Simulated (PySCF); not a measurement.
## Electronic structure of C4H5NO in real space

```xyz
11

N    -1.8859    2.1138    0.5698
C    -1.5137    1.1070    0.1788
C    -1.0301   -0.1614   -0.3073
C     0.2654   -0.5407    0.3908
C     1.5531   -0.0464   -0.1009
O     1.1438   -1.3697   -0.3037
H    -0.8592   -0.0898   -1.3855
H    -1.7911   -0.9261   -0.1260
H     0.1671   -0.7558    1.4527
H     2.3752    0.0921    0.5911
H     1.5810    0.5797   -0.9857
```

Geometry: GFN2-xTB.

These are results of CAM-B3LYP/def2-SVPD, SCF density, gas phase in PySCF 2.14.0, not measurements.

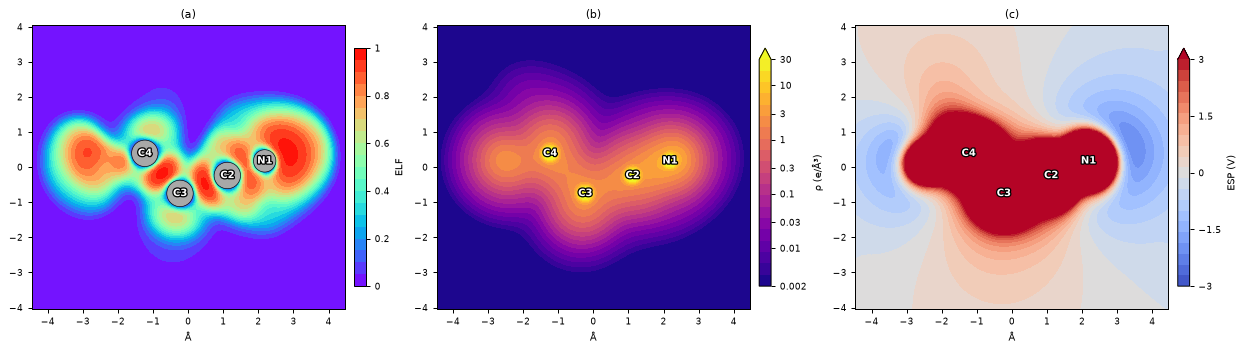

Figure 1. (a) ELF; (b) electron density; (c) electrostatic potential on the plane of atoms C2, C3 and C4. Grey discs cover the atomic cores in the ELF map.

Describe what can be read from this map.

- Atoms in the plane: N and C.
- C–N (1.14 Å): ρ at the midpoint is about 3.6 e/Å³; the ELF peaks at about 0.85 between the atoms (a short, multiple covalent bond).
- C–C (1.44 Å): ρ at the midpoint is about 1.9 e/Å³; the ELF peaks at about 0.95 between the atoms; localised, covalent bonding.
- C–C (1.52 Å): ρ is about 1.7 e/Å³ halfway; the ELF peaks at about 0.95 between the atoms, as expected for a covalent bond.
- The ELF also peaks beside O6 and N1, away from the bonds: lone-pair regions.
- In this plane, outside the dense part of the molecule, the potential is most negative (−2.1 V) near N1.

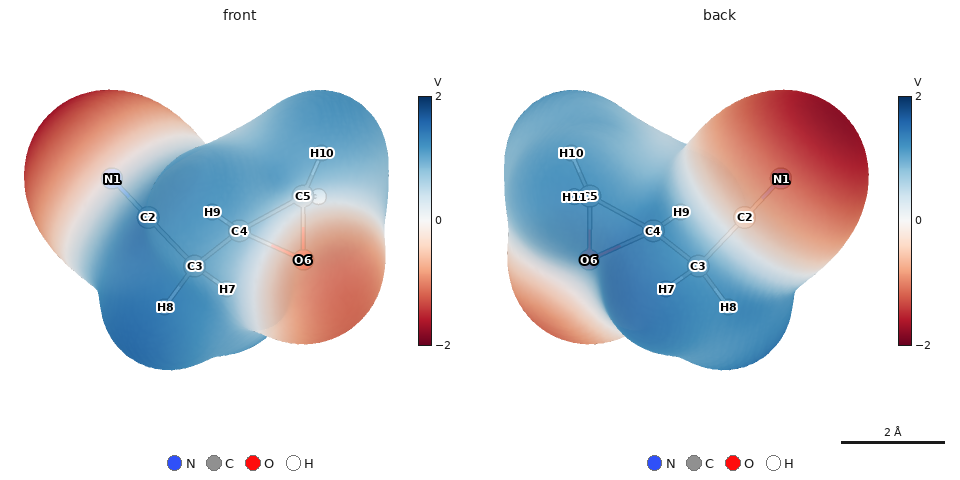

Figure 2. The molecular electrostatic potential painted on the density surface at 0.002 e/bohr³, seen from the front and from behind; red is negative and blue positive.

Which sites attract a positive test charge, and which a negative one?

A positive charge is drawn to the negative regions and a negative charge to the positive ones. The most negative region (about −1.8 V) lies over N1, the most positive (about +1.5 V) over H7 and H8. N1 is a likely acceptor of a hydrogen bond.

The TDDFT CAM-B3LYP/def2-SVPD run behind this (11 atoms in its input) took 26 s of wall time on one thread of Intel Xeon Platinum 8375C, with a peak memory of 0.72 GiB. The host was shared, so the time is rough.
